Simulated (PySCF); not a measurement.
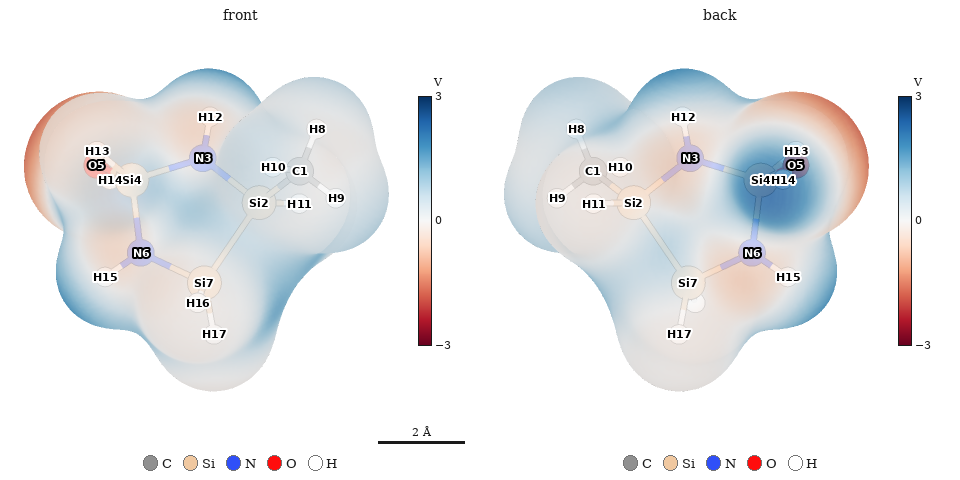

*CH10N2OSi3. The molecular electrostatic potential painted on the density surface at 0.002 e/bohr³, seen from the front and from behind; red is negative and blue positive.*

Geometry: GFN2-xTB.

All numbers below come from PBE0/pcSseg-1, SCF density, gas phase, non-relativistic in PySCF.

```xyz
17

C    -2.7128    0.0035   -0.0558
Si   -0.9876   -0.0138    0.7490
N     0.0309    1.2098    0.0481
Si    1.5110    0.8464   -0.7714
O     2.7680    1.7613   -0.2963
N     1.6873   -0.8256   -0.3620
Si    0.3908   -1.7905    0.2699
H    -3.1948    0.9700    0.0602
H    -3.3571   -0.7372    0.4074
H    -2.6663   -0.2155   -1.1186
H    -1.1702    0.3566    2.1725
H    -0.2810    2.1659    0.0220
H     1.4886    1.1274   -2.2005
H     3.0354    1.7707    0.6191
H     2.5360   -1.2758   -0.6600
H    -0.0458   -2.7591   -0.7543
H     0.9607   -2.5822    1.3734
```

**Where is the surface potential most negative and most positive?**

The most negative region (about −1.6 V, or −37 kcal/mol for a unit charge) lies over O5, the most positive (about +2.3 V, or +53 kcal/mol for a unit charge) over H14. O5 is a likely acceptor of a hydrogen bond.

The PBE0/pcSseg-1 NMR shielding run behind this (17 atoms in its input) took 31 s (wall time) on one thread of Intel Xeon 6975P-C, with a peak memory of 0.84 GiB. The host was shared with other jobs, which can slow a run.
